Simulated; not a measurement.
# C2H6BCl3S (SMILES CS(C)->B(Cl)(Cl)Cl), run twice

Wanted: the energy of C2H6BCl3S, CASCI(4,4)/x2c-SVPall (sfX2C, density fitting with def2-universal-jkfit, paw set gaussian, start density atoms).

The calculation is run with an electronic-structure code.

3 further runs of the same task are left out: 3 set aside as unsound or not needed.

**1. The molecule**

The species is C2H6BCl3S (13 atoms), meant as a singlet with charge 0. SMILES: `CS(C)->B(Cl)(Cl)Cl`. Geometry: relaxed at GFN2-xTB.

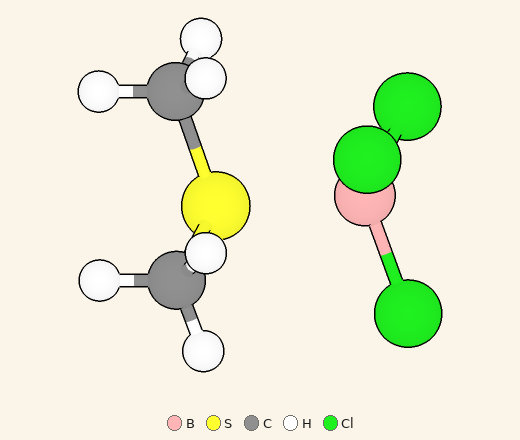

The structure, seen from a chosen angle (boron pink, sulfur yellow, carbon grey, hydrogen white, chlorine green).

**2. First attempt**

Input file run.yaml:

```yaml
crystal:
  periodic: [false, false, false]
  atoms:
    - symbol: B
      position_ang: [0.466040, 0.724900, -1.574160]
    - symbol: S
      position_ang: [0.405350, 0.646300, 0.587300]
    - symbol: C
      position_ang: [0.967510, -1.058800, 0.847400]
    - symbol: C
      position_ang: [-1.378160, 0.422170, 0.833150]
    - symbol: H
      position_ang: [0.438140, -1.717170, 0.164560]
    - symbol: H
      position_ang: [0.786110, -1.330630, 1.881850]
    - symbol: H
      position_ang: [2.031630, -1.076780, 0.634270]
    - symbol: H
      position_ang: [-1.736620, -0.350280, 0.158590]
    - symbol: H
      position_ang: [-1.555280, 0.158090, 1.870300]
    - symbol: H
      position_ang: [-1.851110, 1.370870, 0.599730]
    - symbol: Cl
      position_ang: [2.226110, 0.661940, -1.941590]
    - symbol: Cl
      position_ang: [-0.347190, 2.284840, -1.953470]
    - symbol: Cl
      position_ang: [-0.452540, -0.735450, -2.107930]
basis:
  gaussian:
    orbitals: x2c-SVPall.json
    fitting: {mean_field: cc-pVDZ}
hamiltonian:
  pseudopotentials: {relativity: scalar}
correlation:
  active_space: {window: {electrons: 4, orbitals: 4}, shells: [{species: C, l: p, shell: 2}, {species: Cl, l: p, shell: 3}, {species: H, l: s, shell: 1}], fixed_orbitals: true}
```

The basis set x2c-SVPall is read from a file made from the Basis Set Exchange's data (not shown).

Command:

```sh
dft run run.yaml --threads 1 --pin off --max-ram 3480MiB --events-out events.jsonl --progress --plain --runs-dir runs
```

The program printed:

```text
Warning: RAYON_NUM_THREADS=1 ignored (pool sized by the plan → 1); use --threads N
Functional definition: HF
  name "HF"
  exchange = exact_x
  correlation = 0
144 factors; integrals over basis functions are off by at most 3.0e1 eV
mean field evaluation 1: about -51046.0260 eV, gradient 2.9e1 eV
mean field evaluation 2: about -51048.3535 eV, gradient 1.3e1 eV
mean field evaluation 4: about -51048.8522 eV, gradient 1.0e0 eV
mean field -51048.85645253 eV, -1876.0108724727 hartree, gradient 2.4e-6 eV, S^2 0.000000; 0 other end points of the search recorded, 0 dependent functions left out
reference -51048.85645253 eV, -1876.0108724727 hartree; 45, 45 occupied and 99, 99 virtual orbitals, 144 factors
state -51048.85650296 eV, -1876.0108743260 hartree
Total energy: -51048.85650296 eV, -1876.0108743260 hartree
Relativity: scalar
```

It took 0.89 s on 1 thread of Intel Xeon at 2.70GHz, shared host.

**3. Diagnosis**

It ran to the end. The result can't be trusted all the same.

What is wrong: the fitting set doesn't suit the orbital basis or method. To mend it: integral approximation def2-universal-jkfit in place of cc-pVDZ.

**4. Try two**

run.yaml: that of step 2 with these lines changed.

```diff
@@ -32,3 +32,3 @@
     orbitals: x2c-SVPall.json
-    fitting: {mean_field: cc-pVDZ}
+    fitting: {mean_field: def2-universal-jkfit}
 hamiltonian:
@@ -37 +37,2 @@
   active_space: {window: {electrons: 4, orbitals: 4}, shells: [{species: C, l: p, shell: 2}, {species: Cl, l: p, shell: 3}, {species: H, l: s, shell: 1}], fixed_orbitals: true}
+output: {orbitals: {seedname: orbitals}}
```

The basis set x2c-SVPall is read from a file made from the Basis Set Exchange's data (not shown).

Command:

```sh
dft run run.yaml --threads 1 --pin off --max-ram 3480MiB --events-out events.jsonl --progress --plain --runs-dir runs
```

The program printed:

```text
Warning: RAYON_NUM_THREADS=1 ignored (pool sized by the plan → 1); use --threads N
[... 4 set-up lines as earlier in the session ...]
845 factors; integrals over basis functions are off by at most 2.3e-1 eV
mean field evaluation 1: about -51282.8636 eV, gradient 2.9e1 eV
mean field evaluation 2: about -51285.1656 eV, gradient 1.3e1 eV
mean field evaluation 4: about -51285.6779 eV, gradient 8.2e-1 eV
mean field -51285.68061036 eV, -1884.7139997477 hartree, gradient 2.3e-6 eV, S^2 0.000000; 0 other end points of the search recorded, 0 dependent functions left out
reference -51285.68061036 eV, -1884.7139997477 hartree; 45, 45 occupied and 99, 99 virtual orbitals, 845 factors
state -51285.68068863 eV, -1884.7140026242 hartree
Total energy: -51285.68068863 eV, -1884.7140026242 hartree
Relativity: scalar
```

It took 3.3 s on 1 thread of Intel Xeon at 2.70GHz, shared host.

**5. Outcome**

Level: CASCI(4,4)/x2c-SVPall (sfX2C, density fitting with def2-universal-jkfit, paw set gaussian, start density atoms).

| quantity | value |
| --- | --- |
| total energy | -1884.71400 Eh |

In words: The first attempt's energy was +236.824 eV off this one.
